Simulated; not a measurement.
# Geometry relaxation, with input and output: La7InGa7O24 (charge +1) (part 1 of 2)

La7InGa7O24 (defect cell, 39 atoms in the cell, total charge +1), computed with DFT, PBEsol, PAW, plane waves.

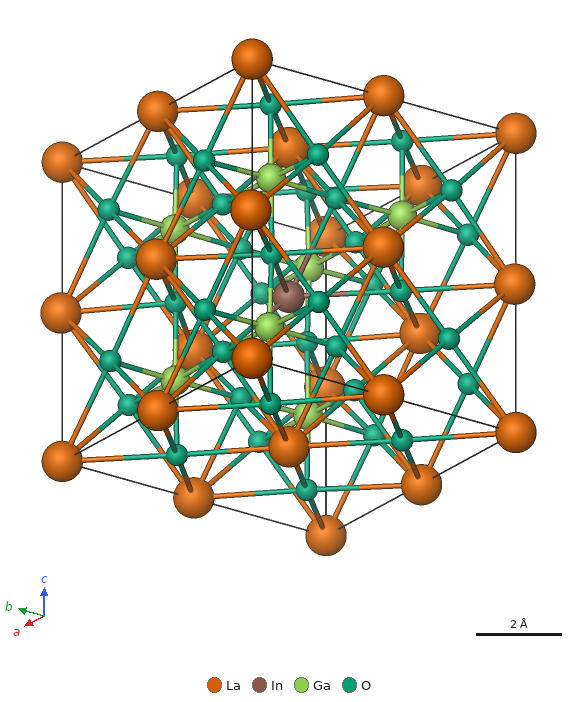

Figure 1. The starting structure (ball-and-stick view of the cell of the calculation, seen at an oblique angle).

Summary

- outcome: converged
- electrons treated: 324
- free energy: −88361.9262 eV
- Fermi energy: 10.282 eV
- largest force (length of the vector) at the end: 0.028 eV/Å
- hardware: 8 threads of Intel Xeon, 14 GiB of memory available, shared host
- wall time: 44 s (CPU time 4.5 min)
- peak memory: 1.1 GiB

The k-point mesh is coarse for a cell of this size, so the results may not be converged.

The input
```yaml
crystal:
  lattice:
    - [7.729308, 0.000000, 0.000000]
    - [0.000000, 7.729308, 0.000000]
    - [0.000000, 0.000000, 7.729308]
  atoms:
    - { symbol: La, position: [0.996706, 0.002142, 0.999218] }
    - { symbol: La, position: [0.000339, 0.004332, 0.495763] }
    - { symbol: La, position: [0.004156, 0.498141, 0.004897] }
    - { symbol: La, position: [0.003971, 0.499984, 0.497793] }
    - { symbol: La, position: [0.498905, 0.998675, 0.998473] }
    - { symbol: La, position: [0.498987, 0.003973, 0.503015] }
    - { symbol: La, position: [0.504110, 0.497302, 0.003401] }
    - { symbol: In, position: [0.498744, 0.501940, 0.502505] }
    - { symbol: Ga, position: [0.248316, 0.252221, 0.749217] }
    - { symbol: Ga, position: [0.251464, 0.754029, 0.252795] }
    - { symbol: Ga, position: [0.251242, 0.747477, 0.752009] }
    - { symbol: Ga, position: [0.748117, 0.249320, 0.254440] }
    - { symbol: Ga, position: [0.743105, 0.248720, 0.746268] }
    - { symbol: Ga, position: [0.753596, 0.748374, 0.248862] }
    - { symbol: Ga, position: [0.749730, 0.753459, 0.752022] }
    - { symbol: O, position: [0.251225, 0.249836, 0.999437] }
    - { symbol: O, position: [0.250979, 0.255073, 0.497568] }
    - { symbol: O, position: [0.251896, 0.748193, 0.998182] }
    - { symbol: O, position: [0.250647, 0.745191, 0.498877] }
    - { symbol: O, position: [0.751341, 0.251862, 0.005405] }
    - { symbol: O, position: [0.751338, 0.250744, 0.498916] }
    - { symbol: O, position: [0.747027, 0.747179, 0.997913] }
    - { symbol: O, position: [0.745155, 0.753365, 0.504828] }
    - { symbol: O, position: [0.003372, 0.251428, 0.253082] }
    - { symbol: O, position: [0.997887, 0.245793, 0.748597] }
    - { symbol: O, position: [0.998604, 0.748564, 0.251171] }
    - { symbol: O, position: [0.003062, 0.748220, 0.744797] }
    - { symbol: O, position: [0.504024, 0.249742, 0.253976] }
    - { symbol: O, position: [0.498846, 0.248489, 0.747217] }
    - { symbol: O, position: [0.501694, 0.748979, 0.257545] }
    - { symbol: O, position: [0.499784, 0.751140, 0.749232] }
    - { symbol: O, position: [0.250582, 0.998594, 0.250039] }
    - { symbol: O, position: [0.250115, 0.001627, 0.747627] }
    - { symbol: O, position: [0.247587, 0.502502, 0.248870] }
    - { symbol: O, position: [0.251551, 0.500663, 0.745814] }
    - { symbol: O, position: [0.746636, 0.999766, 0.249071] }
    - { symbol: O, position: [0.748590, 0.004946, 0.754435] }
    - { symbol: O, position: [0.749961, 0.502550, 0.249641] }
    - { symbol: O, position: [0.752802, 0.501492, 0.750268] }
  symmetry: { detect: false }
kpoints:
  mp_grid: { grid: [1, 1, 1], shift: [0.25, 0.25, 0.25] }
hamiltonian:
  xc: pbesol
total_charge: 1
scf:
  occupations: { method: fermi_dirac, width: 0.01 }
relax:
  f_tol: 0.03
  max_steps: 80
  escape_saddle: false
  adjacent_minimum: "off"
output:
  forces: true
  eigenvalues: true
  populations: true
  charged_corrections: { epsilon: 27 }
```

Command:
```bash
dft run in.yaml --threads 8 --pin off --max-ram 13300MiB --runs-dir r --events-out ev --progress --plain
```

Log
```
La: projections on atomic orbitals take those of the free atom [Kr 4d10] 4f0 5s2 5p6 5d1 6s2, of charge +0.00 (hamiltonian.pseudopotentials.projection_atoms); the dataset's partial waves leave at most 1.9e-5 of an orbital's norm unspanned inside its sphere
Pseudopotentials: kind: paw
Functional definition: PBEsol
  exchange = pbesol_x
  correlation = pbesol_c
Crystal: 39 atoms, lattice volume = 461.766 Å³
Basis set: ecut = 420 eV, 9045 PW (Γ), exchange–correlation on 108×108×108 points (8 copies of the dense FFT grid, shifted against one another)
Bands: 201, of which v1, the nominal top of the filled ones, is band 162 counted from 1 (161 counted from 0)
Symmetry: 1 space group operations
k-points: 1
Non-local potential: La, projectors of the file, l = 0: 3, l = 1: 2, l = 2: 2, l = 3: 3
Non-local potential: In, projectors of the file, l = 0: 2, l = 1: 2, l = 2: 2, l = 3: 2
Non-local potential: Ga, projectors of the file, l = 0: 2, l = 1: 2, l = 2: 3, l = 3: 1
Non-local potential: O, projectors of the file, l = 0: 2, l = 1: 2, l = 2: 1
PAW form: soft (Blöchl's): semilocal exchange-correlation on the pseudo side does not see the compensation charge
PAW frozen core: La, regenerated for the run's functional, and the local potential with it (the file was generated under x = pbe(κ = 0.804, μ = 0.2195149727645171), c = pbe(β = 0.06672455060314922))
PAW frozen core: In, regenerated for the run's functional, and the local potential with it (the file was generated under x = pbe(κ = 0.804, μ = 0.2195149727645171), c = pbe(β = 0.06672455060314922))
PAW frozen core: Ga, regenerated for the run's functional, and the local potential with it (the file was generated under x = pbe(κ = 0.804, μ = 0.2195149727645171), c = pbe(β = 0.06672455060314922))
PAW frozen core: O, regenerated for the run's functional, and the local potential with it (the file was generated under x = pbe(κ = 0.804, μ = 0.2195149727645171), c = pbe(β = 0.06672455060314922))
PAW one-centre angular grid: La, 590 points (default); XC on 64 Gauss nodes
PAW one-centre angular grid: In, 590 points (default); XC on 64 Gauss nodes
PAW one-centre angular grid: Ga, 590 points (default); XC on 64 Gauss nodes
PAW one-centre angular grid: O, 110 points (default); XC on 64 Gauss nodes
Initial density: superposition of atomic densities (neutral atoms scaled as one to the charged cell's electrons: chi_scale 0, normalization atom), corrected by the library's trained network
Initial wavefunctions: pseudopotential atomic-orbital guess
Functional: x = pbesol(κ = 0.804, μ = 0.12345679012345678), c = pbesol(β = 0.046)
SCF iter   1: F=—  HF=-88358.884575 eV  |F-HF|=—  |Δ(HF+E_count)|=         —  Δρ=2.84e-2  dr2=4.55e0  ethr=1.77e-3  ⟨swp⟩=5.0  Hψ=747  notcnv=0
preconditioner: auto → Resta (q_TF=auto, 2.572 Å⁻¹)  ε∞=6.2  [insulator: Δε(μ)=0.376 eV  Ē_g=13.653 eV  σ=0.010 eV  W_gap=1.00  n_scr=146 (ndim 8)  ℏωp=31.1 eV  f_vac=0.001  D(μ)=0.00/eV (n_scr^D=0)  ε∞_Penn≈6.2]
SCF iter   2: F=—  HF=-88358.102953 eV  |F-HF|=—  |Δ(HF+E_count)|=   7.82e-1  Δρ=9.48e-3  dr2=4.28e-1  ethr=1.40e-3  ⟨swp⟩=3.0  Hψ=297  notcnv=0  defer=28
SCF iter   3: F=—  HF=-88358.010366 eV  |F-HF|=—  |Δ(HF+E_count)|=   9.26e-2  Δρ=3.28e-3  dr2=6.74e-2  ethr=1.32e-4  ⟨swp⟩=5.0  Hψ=218  notcnv=0  defer=33
SCF iter   4: F=—  HF=-88357.994071 eV  |F-HF|=—  |Δ(HF+E_count)|=   1.63e-2  Δρ=1.17e-3  dr2=4.69e-3  ethr=2.08e-5  ⟨swp⟩=6.0  Hψ=322  notcnv=0  defer=33
SCF iter   5: F=—  HF=-88357.994584 eV  |F-HF|=—  |Δ(HF+E_count)|=   5.13e-4  Δρ=3.67e-4  dr2=9.47e-4  ethr=1.45e-6  ⟨swp⟩=5.0  Hψ=408  notcnv=0  defer=31
SCF iter   6: F=—  HF=-88357.994337 eV  |F-HF|=—  |Δ(HF+E_count)|=   2.47e-4  Δρ=1.73e-4  dr2=1.50e-4  ethr=2.92e-7  ⟨swp⟩=2.0  Hψ=282  notcnv=0  defer=31
SCF iter   7: F=—  HF=-88357.994329 eV  |F-HF|=—  |Δ(HF+E_count)|=   8.04e-6  Δρ=6.94e-5  dr2=2.86e-5  ethr=4.63e-8  ⟨swp⟩=2.0  Hψ=275  notcnv=0  defer=31
SCF iter   8: F=-88357.994333 eV  HF=-88357.994338 eV  |F-HF|=5.33e-6  |Δ(HF+E_count)|=   9.24e-6  Δρ=3.85e-5  dr2=8.15e-6  ethr=6.94e-9  ⟨swp⟩=13.0  Hψ=1000  notcnv=0
SCF 1 converged in 8 iterations: F = -88357.994333 eV  dr2 = 8.15e-6
  greatest PAW one-centre occupation: 0.998 electrons in one spin orbital (limit 2), on the Ga atom at site 8 (counted from 0), in its partial waves of l = 2
relax step   1: F+E_penalty+E_count = -88357.99433291 eV  Δ(F+E_penalty+E_count) = +0.000e0 eV  max|allowed force component| = 9.811e-1 eV/Å  Δτ_max = 0.0000 Å  (8 SCF iters, dr2 threshold 2.25e-5 eV, accepted)
Initial density: handed on by an earlier stage of this run
Initial wavefunctions: those handed on with the density
SCF iter   1: F=—  HF=-88363.345540 eV  |F-HF|=—  |Δ(HF+E_count)|=         —  Δρ=6.04e-2  dr2=3.95e1  ethr=3.10e-3  ⟨swp⟩=5.0  Hψ=484  notcnv=0  defer=30
preconditioner: auto → Kerker (q_TF=auto, 2.572 Å⁻¹)  [metal: Δε(μ)=0.020 eV  Ē_g=12.725 eV  σ=0.010 eV  W_gap=0.47  n_scr=146 (ndim 8)  ℏωp=30.4 eV  f_vac=0.001  D(μ)=78.27/eV (n_scr^D=1356)]
SCF iter   2: F=—  HF=-88359.353348 eV  |F-HF|=—  |Δ(HF+E_count)|=    3.99e0  Δρ=2.87e-2  dr2=1.02e1  ethr=3.10e-3  ⟨swp⟩=3.0  Hψ=379  notcnv=0  defer=30
preconditioner: auto → Resta (q_TF=auto, 2.572 Å⁻¹)  ε∞=6.2  [insulator: Δε(μ)=0.047 eV  Ē_g=13.612 eV  σ=0.010 eV  W_gap=0.83  n_scr=146 (ndim 8)  ℏωp=31.1 eV  f_vac=0.002  D(μ)=33.41/eV (n_scr^D=364)  ε∞_Penn≈6.2]
SCF iter   3: F=—  HF=-88358.805329 eV  |F-HF|=—  |Δ(HF+E_count)|=   5.48e-1  Δρ=3.48e-2  dr2=5.90e0  ethr=3.10e-3  ⟨swp⟩=2.0  Hψ=239  notcnv=0  defer=30
SCF iter   4: F=—  HF=-88358.923335 eV  |F-HF|=—  |Δ(HF+E_count)|=   1.18e-1  Δρ=3.57e-2  dr2=1.34e1  ethr=1.82e-3  ⟨swp⟩=3.0  Hψ=211  notcnv=0  defer=30
SCF iter   5: F=—  HF=-88358.430607 eV  |F-HF|=—  |Δ(HF+E_count)|=   4.93e-1  Δρ=2.49e-2  dr2=5.81e0  ethr=1.82e-3  ⟨swp⟩=1.0  Hψ=171  notcnv=0  defer=30
SCF iter   6: F=—  HF=-88358.451032 eV  |F-HF|=—  |Δ(HF+E_count)|=   2.04e-2  Δρ=2.17e-2  dr2=3.39e0  ethr=1.79e-3  ⟨swp⟩=2.0  Hψ=235  notcnv=0  defer=33
SCF iter   7: F=—  HF=-88358.289462 eV  |F-HF|=—  |Δ(HF+E_count)|=   1.62e-1  Δρ=8.63e-3  dr2=4.80e-1  ethr=1.05e-3  ⟨swp⟩=1.0  Hψ=168  notcnv=0  defer=33
SCF iter   8: F=—  HF=-88358.338634 eV  |F-HF|=—  |Δ(HF+E_count)|=   4.92e-2  Δρ=2.43e-2  dr2=5.06e0  ethr=1.48e-4  ⟨swp⟩=2.0  Hψ=169  notcnv=0  defer=33  recentre
SCF iter   9: F=—  HF=-88358.283618 eV  |F-HF|=—  |Δ(HF+E_count)|=   5.50e-2  Δρ=9.85e-3  dr2=8.35e-1  ethr=1.48e-4  ⟨swp⟩=1.0  Hψ=168  notcnv=0  defer=33
SCF iter  10: F=—  HF=-88358.275841 eV  |F-HF|=—  |Δ(HF+E_count)|=   7.78e-3  Δρ=7.73e-3  dr2=4.07e-1  ethr=1.48e-4  ⟨swp⟩=1.0  Hψ=168  notcnv=0  defer=33
relax step   2: F+E_penalty+E_count = -88358.26490481 eV  Δ(F+E_penalty+E_count) = -2.706e-1 eV  max|allowed force component| = 6.350e-1 eV/Å  Δτ_max = 0.1952 Å  (17 SCF iters, dr2 threshold 6.02e-5 eV, accepted)
preconditioner: auto → Resta (q_TF=auto, 2.572 Å⁻¹)  ε∞=6.1  [insulator: Δε(μ)=0.297 eV  Ē_g=13.745 eV  σ=0.010 eV  W_gap=1.00  n_scr=146 (ndim 8)  ℏωp=31.1 eV  f_vac=0.002  D(μ)=0.00/eV (n_scr^D=0)  ε∞_Penn≈6.1]
relax step   3: F+E_penalty+E_count = -88358.60601370 eV  Δ(F+E_penalty+E_count) = -3.411e-1 eV  max|allowed force component| = 5.430e-1 eV/Å  Δτ_max = 0.2000 Å  (11 SCF iters, dr2 threshold 2.52e-5 eV, accepted)
preconditioner: auto → Resta (q_TF=auto, 2.572 Å⁻¹)  ε∞=6.1  [insulator: Δε(μ)=0.182 eV  Ē_g=13.734 eV  σ=0.010 eV  W_gap=1.00  n_scr=146 (ndim 8)  ℏωp=31.1 eV  f_vac=0.002  D(μ)=0.06/eV (n_scr^D=0)  ε∞_Penn≈6.1]
relax step   4: F+E_penalty+E_count = -88358.88370690 eV  Δ(F+E_penalty+E_count) = -2.777e-1 eV  max|allowed force component| = 5.082e-1 eV/Å  Δτ_max = 0.1956 Å  (10 SCF iters, dr2 threshold 1.00e-4 eV, accepted)
preconditioner: auto → Resta (q_TF=auto, 2.572 Å⁻¹)  ε∞=6.1  [insulator: Δε(μ)=0.106 eV  Ē_g=13.746 eV  σ=0.010 eV  W_gap=0.99  n_scr=146 (ndim 8)  ℏωp=31.1 eV  f_vac=0.003  D(μ)=2.39/eV (n_scr^D=6)  ε∞_Penn≈6.1]
relax step   5: F+E_penalty+E_count = -88359.15842343 eV  Δ(F+E_penalty+E_count) = -2.747e-1 eV  max|allowed force component| = 5.380e-1 eV/Å  Δτ_max = 0.1953 Å  (8 SCF iters, dr2 threshold 1.00e-4 eV, accepted)
preconditioner: auto → Resta (q_TF=auto, 2.572 Å⁻¹)  ε∞=6.1  [insulator: Δε(μ)=0.102 eV  Ē_g=13.791 eV  σ=0.010 eV  W_gap=0.99  n_scr=146 (ndim 8)  ℏωp=31.1 eV  f_vac=0.007  D(μ)=2.40/eV (n_scr^D=6)  ε∞_Penn≈6.1]
relax step   6: F+E_penalty+E_count = -88359.63747585 eV  Δ(F+E_penalty+E_count) = -4.791e-1 eV  max|allowed force component| = 8.262e-1 eV/Å  Δτ_max = 0.2000 Å  (9 SCF iters, dr2 threshold 1.00e-4 eV, accepted)
preconditioner: auto → LDOS  [insulator: Δε(μ)=0.052 eV  Ē_g=13.892 eV  σ=0.010 eV  W_gap=0.86  n_scr=146 (ndim 8)  ℏωp=31.1 eV  f_vac=0.012  D(μ)=26.27/eV (n_scr^D=250)  ε∞_Penn≈6.0  β→1.0]
relax step   7: F+E_penalty+E_count = -88360.42426975 eV  Δ(F+E_penalty+E_count) = -7.868e-1 eV  max|allowed force component| = 7.738e-1 eV/Å  Δτ_max = 0.2000 Å  (11 SCF iters, dr2 threshold 1.00e-4 eV, accepted)
preconditioner: auto → Resta (q_TF=auto, 2.572 Å⁻¹)  ε∞=5.9  [insulator: Δε(μ)=0.034 eV  Ē_g=14.038 eV  σ=0.010 eV  W_gap=0.69  n_scr=146 (ndim 8)  ℏωp=31.1 eV  f_vac=0.009  D(μ)=58.33/eV (n_scr^D=846)  ε∞_Penn≈5.9]
relax step   8: F+E_penalty+E_count = -88361.11220090 eV  Δ(F+E_penalty+E_count) = -6.879e-1 eV  max|allowed force component| = 2.357e-1 eV/Å  Δτ_max = 0.2000 Å  (10 SCF iters, dr2 threshold 1.00e-4 eV, accepted)
preconditioner: auto → Resta (q_TF=auto, 2.572 Å⁻¹)  ε∞=5.8  [insulator: Δε(μ)=0.039 eV  Ē_g=14.210 eV  σ=0.010 eV  W_gap=0.75  n_scr=146 (ndim 8)  ℏωp=31.1 eV  f_vac=0.006  D(μ)=47.53/eV (n_scr^D=618)  ε∞_Penn≈5.8]
relax step   9: F+E_penalty+E_count = -88361.27716560 eV  Δ(F+E_penalty+E_count) = -1.650e-1 eV  max|allowed force component| = 1.983e-1 eV/Å  Δτ_max = 0.2000 Å  (9 SCF iters, dr2 threshold 5.15e-6 eV, accepted)
preconditioner: auto → Resta (q_TF=auto, 2.572 Å⁻¹)  ε∞=5.7  [insulator: Δε(μ)=0.027 eV  Ē_g=14.291 eV  σ=0.010 eV  W_gap=0.59  n_scr=146 (ndim 8)  ℏωp=31.1 eV  f_vac=0.003  D(μ)=66.09/eV (n_scr^D=1020)  ε∞_Penn≈5.7]
preconditioner: auto → Kerker (q_TF=auto, 2.572 Å⁻¹)  [metal: Δε(μ)=0.011 eV  Ē_g=14.286 eV  σ=0.010 eV  W_gap=0.27  n_scr=146 (ndim 8)  ℏωp=31.1 eV  f_vac=0.003  D(μ)=94.17/eV (n_scr^D=1742)]
relax step  10: F+E_penalty+E_count = -88361.37290103 eV  Δ(F+E_penalty+E_count) = -9.574e-2 eV  max|allowed force component| = 2.838e-1 eV/Å  Δτ_max = 0.2000 Å  (10 SCF iters, dr2 threshold 3.65e-6 eV, accepted)
preconditioner: auto → Resta (q_TF=auto, 2.572 Å⁻¹)  ε∞=5.7  [insulator: Δε(μ)=0.029 eV  Ē_g=14.316 eV  σ=0.010 eV  W_gap=0.62  n_scr=146 (ndim 8)  ℏωp=31.1 eV  f_vac=0.003  D(μ)=64.73/eV (n_scr^D=1020)  ε∞_Penn≈5.7]
preconditioner: auto → Kerker (q_TF=auto, 2.572 Å⁻¹)  [metal: Δε(μ)=0.018 eV  Ē_g=14.328 eV  σ=0.010 eV  W_gap=0.42  n_scr=146 (ndim 8)  ℏωp=31.1 eV  f_vac=0.003  D(μ)=83.95/eV (n_scr^D=1418)]
relax step  11: F+E_penalty+E_count = -88361.50017030 eV  Δ(F+E_penalty+E_count) = -1.273e-1 eV  max|allowed force component| = 4.325e-1 eV/Å  Δτ_max = 0.1956 Å  (8 SCF iters, dr2 threshold 5.70e-5 eV, accepted)
preconditioner: auto → Resta (q_TF=auto, 2.572 Å⁻¹)  ε∞=5.7  [insulator: Δε(μ)=0.062 eV  Ē_g=14.341 eV  σ=0.010 eV  W_gap=0.92  n_scr=146 (ndim 8)  ℏωp=31.1 eV  f_vac=0.004  D(μ)=16.80/eV (n_scr^D=122)  ε∞_Penn≈5.7]
preconditioner: auto → Kerker (q_TF=auto, 2.572 Å⁻¹)  [metal: Δε(μ)=0.021 eV  Ē_g=14.351 eV  σ=0.010 eV  W_gap=0.49  n_scr=146 (ndim 8)  ℏωp=31.1 eV  f_vac=0.003  D(μ)=78.94/eV (n_scr^D=1356)]
relax step  12: F+E_penalty+E_count = -88361.56587598 eV  Δ(F+E_penalty+E_count) = -6.571e-2 eV  max|allowed force component| = 6.110e-1 eV/Å  Δτ_max = 0.1919 Å  (8 SCF iters, dr2 threshold 1.00e-4 eV, accepted)
preconditioner: auto → Resta (q_TF=auto, 2.572 Å⁻¹)  ε∞=5.7  [insulator: Δε(μ)=0.041 eV  Ē_g=14.345 eV  σ=0.010 eV  W_gap=0.77  n_scr=146 (ndim 8)  ℏωp=31.1 eV  f_vac=0.003  D(μ)=42.26/eV (n_scr^D=514)  ε∞_Penn≈5.7]
relax step  13: F+E_penalty+E_count = -88361.68085271 eV  Δ(F+E_penalty+E_count) = -1.150e-1 eV  max|allowed force component| = 2.012e-1 eV/Å  Δτ_max = 0.2000 Å  (8 SCF iters, dr2 threshold 1.00e-4 eV, accepted)
preconditioner: auto → Resta (q_TF=auto, 2.572 Å⁻¹)  ε∞=5.7  [insulator: Δε(μ)=0.037 eV  Ē_g=14.348 eV  σ=0.010 eV  W_gap=0.72  n_scr=146 (ndim 8)  ℏωp=31.1 eV  f_vac=0.004  D(μ)=50.04/eV (n_scr^D=690)  ε∞_Penn≈5.7]
relax step  14: F+E_penalty+E_count = -88361.73303927 eV  Δ(F+E_penalty+E_count) = -5.219e-2 eV  max|allowed force component| = 1.542e-1 eV/Å  Δτ_max = 0.2000 Å  (10 SCF iters, dr2 threshold 4.39e-6 eV, accepted)
preconditioner: auto → Kerker (q_TF=auto, 2.572 Å⁻¹)  [metal: Δε(μ)=0.007 eV  Ē_g=14.366 eV  σ=0.010 eV  W_gap=0.18  n_scr=146 (ndim 8)  ℏωp=31.1 eV  f_vac=0.004  D(μ)=97.45/eV (n_scr^D=1838)]
relax step  15: F+E_penalty+E_count = -88361.74732796 eV  Δ(F+E_penalty+E_count) = -1.429e-2 eV  max|allowed force component| = 2.970e-1 eV/Å  Δτ_max = 0.1625 Å  (10 SCF iters, dr2 threshold 2.58e-6 eV, accepted)
preconditioner: auto → Resta (q_TF=auto, 2.572 Å⁻¹)  ε∞=5.7  [insulator: Δε(μ)=0.029 eV  Ē_g=14.369 eV  σ=0.010 eV  W_gap=0.62  n_scr=146 (ndim 8)  ℏωp=31.1 eV  f_vac=0.003  D(μ)=74.48/eV (n_scr^D=1236)  ε∞_Penn≈5.7]
relax step  16: F+E_penalty+E_count = -88361.86773663 eV  Δ(F+E_penalty+E_count) = -1.204e-1 eV  max|allowed force component| = 2.018e-1 eV/Å  Δτ_max = 0.2000 Å  (9 SCF iters, dr2 threshold 5.18e-5 eV, accepted)
preconditioner: auto → Resta (q_TF=auto, 2.572 Å⁻¹)  ε∞=5.7  [insulator: Δε(μ)=0.026 eV  Ē_g=14.371 eV  σ=0.010 eV  W_gap=0.58  n_scr=146 (ndim 8)  ℏωp=31.1 eV  f_vac=0.003  D(μ)=67.09/eV (n_scr^D=1020)  ε∞_Penn≈5.7]
preconditioner: auto → Kerker (q_TF=auto, 2.572 Å⁻¹)  [metal: Δε(μ)=0.019 eV  Ē_g=14.366 eV  σ=0.010 eV  W_gap=0.44  n_scr=146 (ndim 8)  ℏωp=31.1 eV  f_vac=0.003  D(μ)=81.41/eV (n_scr^D=1364)]
relax step  17: F+E_penalty+E_count = -88361.90662492 eV  Δ(F+E_penalty+E_count) = -3.889e-2 eV  max|allowed force component| = 9.957e-2 eV/Å  Δτ_max = 0.1694 Å  (9 SCF iters, dr2 threshold 1.88e-5 eV, accepted)
preconditioner: auto → Kerker (q_TF=auto, 2.572 Å⁻¹)  [metal: Δε(μ)=0.011 eV  Ē_g=14.368 eV  σ=0.010 eV  W_gap=0.27  n_scr=146 (ndim 8)  ℏωp=31.1 eV  f_vac=0.003  D(μ)=93.42/eV (n_scr^D=1742)]
relax step  18: F+E_penalty+E_count = -88361.91056248 eV  Δ(F+E_penalty+E_count) = -3.938e-3 eV  max|allowed force component| = 1.683e-1 eV/Å  Δτ_max = 0.0724 Å  (9 SCF iters, dr2 threshold 2.41e-6 eV, accepted)
preconditioner: auto → Resta (q_TF=auto, 2.572 Å⁻¹)  ε∞=5.7  [insulator: Δε(μ)=0.035 eV  Ē_g=14.372 eV  σ=0.010 eV  W_gap=0.70  n_scr=146 (ndim 8)  ℏωp=31.1 eV  f_vac=0.003  D(μ)=52.18/eV (n_scr^D=738)  ε∞_Penn≈5.7]
preconditioner: auto → Kerker (q_TF=auto, 2.572 Å⁻¹)  [metal: Δε(μ)=0.019 eV  Ē_g=14.366 eV  σ=0.010 eV  W_gap=0.43  n_scr=146 (ndim 8)  ℏωp=31.1 eV  f_vac=0.004  D(μ)=83.35/eV (n_scr^D=1418)]
```
